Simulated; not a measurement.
The Am⁸²⁺ ion; electrons: [Ne] 3s2 3p1 (3p1/2: 1). Method: Dirac Kohn-Sham, PBE, spin-unpolarised, spherical densities, finite nucleus; computed with the in-house radial solver.

```
Z 95
configuration [Ne] 3s2 3p1 4s0 3d0 4p0
relativity Dirac
functional pbe,pbe
spin unpolarised
j_filling energy
nucleus finite rms 5.9048 fm
c 137.035999084
```

Wanted: the large and small radial components of the 3p1/2 spinor.

The spinor has κ = 1: the large component has l = 1 and 1 radial node (r = 0.0529 bohr), the small one has l = 0. The small component carries 1.3 % of the norm; ⟨r⟩ = 0.121 bohr and the eigenvalue is −12.54 keV.

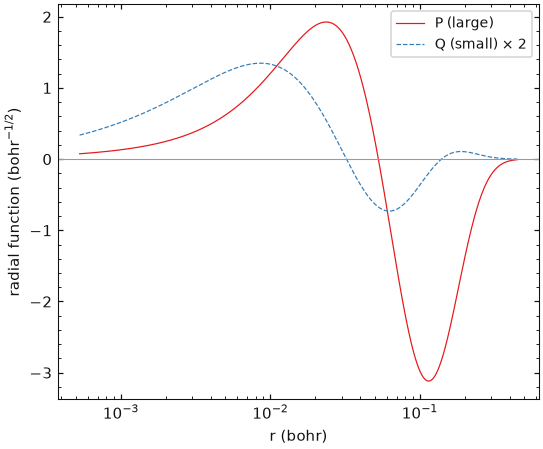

The run behind this took 0.09 s of wall time on one thread (processor not recorded).
